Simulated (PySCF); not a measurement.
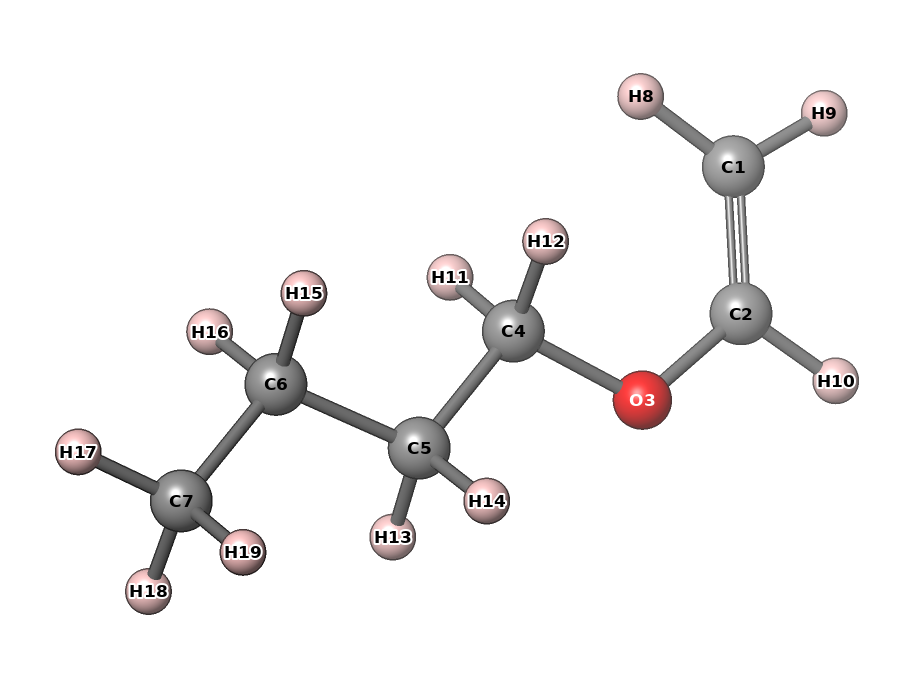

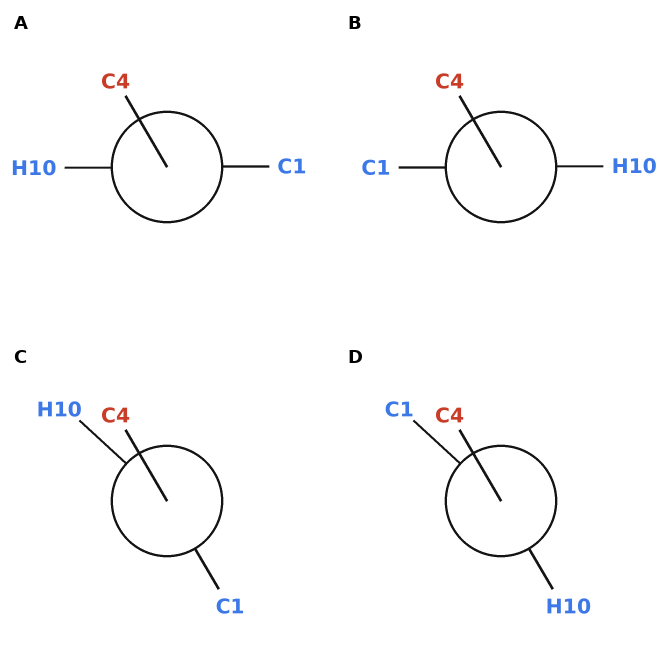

Atoms fade into the background with distance from the viewer. Bonds that would overlap in a projection are set slightly apart. The computed structure is the end point of a PBE0-D3(BJ)/def2-SVP optimisation. No frequency run is at hand to confirm it as a minimum.

### Which Newman projection shows the view along O3–C2, with O3 in front?

D. The torsion angle C4–O3–C2–C1 is 0°, synperiplanar (eclipsed).

The PBE0-D3(BJ)/def2-SVP geometry optimisation behind this (19 atoms in its input) took 63 s on one thread (processor not recorded).
